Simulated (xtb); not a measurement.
## Optimise calculation, with input and output: CH₄FInS

System: CH₄FInS, SMILES [CH3][In]([F])[SH].
Method: GFN0-xTB (xtb 6.7.1).

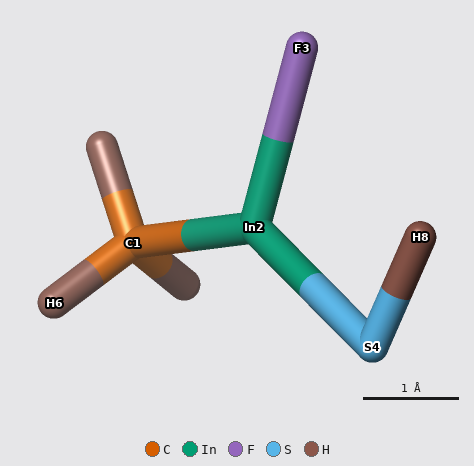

The structure (stick view, seen at a tilt; atoms are numbered from 1 in the order of the input). Sticks mark near contacts. Bond lengths as drawn: C–H 1.08 to 1.09 Å, C–In 2.02 Å, F–In 1.99 Å, H–S 1.33 Å and In–S 2.43 Å.

Input file (mol.json):
```
{"schema_name": "qcschema_molecule", "schema_version": 2, "symbols": ["C", "In", "F", "S", "H", "H", "H", "H"], "geometry": [-1.49157406, 2.06950711, 1.01875135, 0.54747256, -0.82883388, -0.38123335, 4.23164481, -0.07112929, -0.49070518, 0.28319436, -5.08013184, -2.09449685, -2.55256079, 2.90085432, -0.5278194, -2.75009386, 1.35105213, 2.47043896, -0.13554439, 3.39821134, 1.78798327, 2.77364552, -5.02755966, -2.40509223], "molecular_charge": 0, "molecular_multiplicity": 1}
```

Launched with:
```bash
xtb --gfn 0 --norestart -o --parallel 1 -- mol.json > run.log
```

Output:
```
* xtb version 6.7.1
########################################################################
[ERROR] Program stopped due to fatal error
-2- reading geometry input 'mol.json' failed
-1- JSON support not enabled
########################################################################
```

Standard error:
```
ERROR STOP
Error termination. Backtrace:
abnormal termination of xtb
```

What the run reported:

```csv
quantity,value
outcome,refused by the program
hardware,"1 thread of Arm Neoverse V2, 24 GiB of memory available, shared host"
```

The program refused the input.

Cost: the xtb run behind this (8 atoms in its input) lasted 0.02 s of wall time on one thread of Arm Neoverse V2. The machine was shared with other jobs, which can slow a run.
